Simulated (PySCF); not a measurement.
C6H6ClN3Si (SMILES [SiH3]c1cccc2c(Cl)nnn12)

The calculation's input:

```
{"job": {"kind": "nmr", "xc": "PBE0", "basis": "pcSseg-1"}, "charge": 0, "multiplicity": 1}
Si    -2.673053    -0.436162    -0.102000
C     -0.923369     0.267465     0.069448
C     -0.528646     1.535513     0.386861
C      0.836446     1.889805     0.471609
C      1.810805     0.960688     0.236147
C      1.410151    -0.341076    -0.090359
C      1.991330    -1.580814    -0.404243
Cl     3.646750    -1.950872    -0.501716
N      1.025573    -2.467641    -0.625941
N     -0.127132    -1.898085    -0.479455
N      0.065812    -0.630104    -0.159706
H     -2.829856    -0.901674    -1.474979
H     -3.570645     0.687340     0.185988
H     -2.822262    -1.499224     0.884902
H     -1.282265     2.282728     0.577354
H      1.101057     2.904508     0.724933
H      2.862309     1.189636     0.291249
```

Command:

```sh
OMP_NUM_THREADS=1 python probes_run.py task.json out
```

Geometry: GFN2-xTB.

Computed with PySCF, PBE0/pcSseg-1, SCF density, gas phase, non-relativistic.

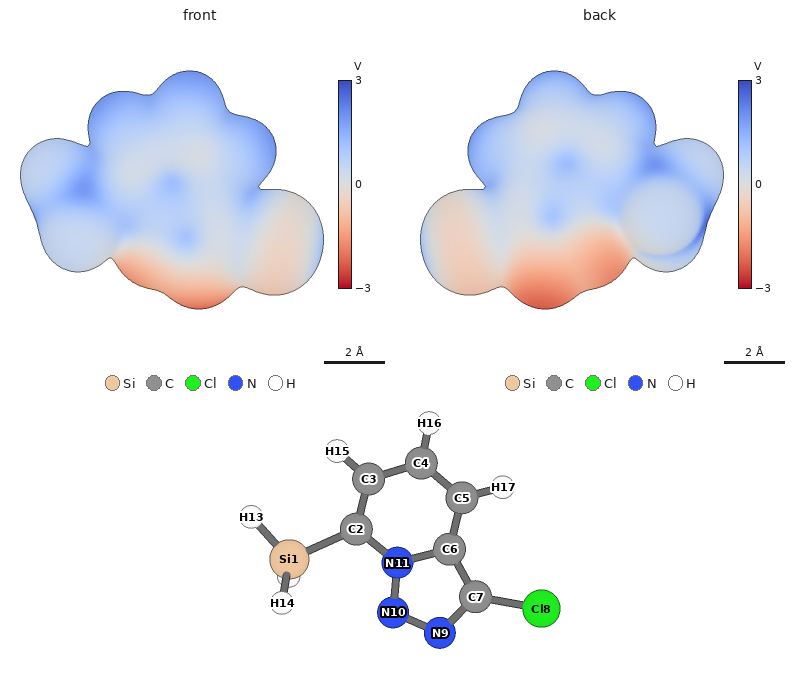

Figure 1. The electrostatic potential painted on the density surface at 0.004 e/bohr³, seen from the front and from behind; the colour scale runs from red (negative) to blue (positive). The bare structure is drawn below in the same view.

Describe the electrostatic potential map.

The most negative region (about −2.1 V) lies over N9, the most positive (about +2.2 V) over Si1. Cl8 shows a σ-hole: about +1.1 V at the tip opposite its bond, against about −0.3 V on its flanks. N9 is a likely acceptor of a hydrogen bond.

How polar is the molecule by this calculation?

Its dipole moment is 5.00 D.

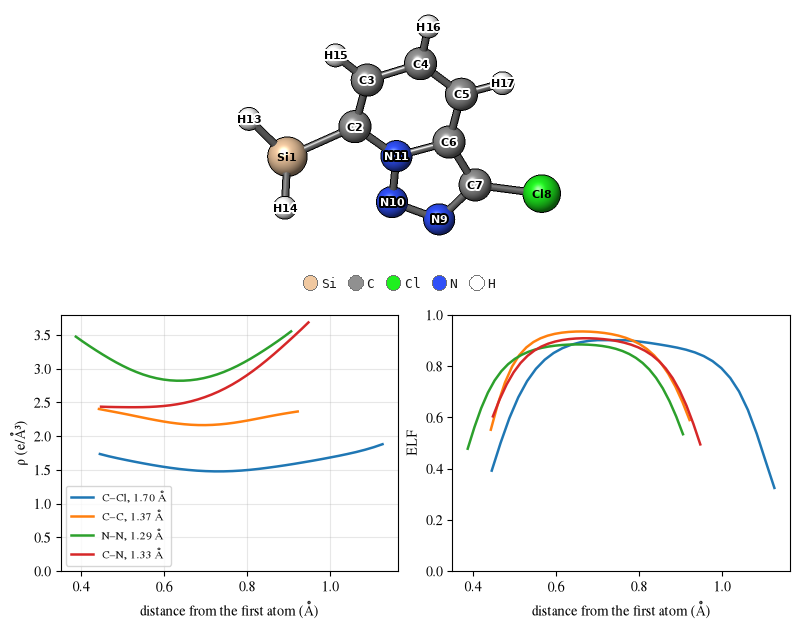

Figure 2. Total electron density and ELF along straight lines between neighbouring atoms. The curves leave out the atomic cores. The structure is drawn too.

Compare the contacts.

C–Cl (1.70 Å): ρ is about 1.5 e/Å³ halfway; the ELF peaks at about 0.90 between the atoms, as expected for a covalent bond.
C–C (1.37 Å): ρ at the midpoint is about 2.2 e/Å³; the ELF peaks at about 0.95 between the atoms: localised, covalent bonding.
N–N (1.29 Å): ρ at the midpoint is about 2.8 e/Å³; the ELF peaks at about 0.90 between the atoms: localised, covalent bonding.
C–N (1.33 Å): ρ is about 2.5 e/Å³ halfway; the ELF peaks at about 0.90 between the atoms, as expected for localised, covalent bonding.

Cost: the PBE0/pcSseg-1 NMR shielding run behind this (17 atoms in its input) needed 66 s (wall time) on one thread of Arm Neoverse V1, with a peak memory of 1.1 GiB. The host was shared, so the time is rough.
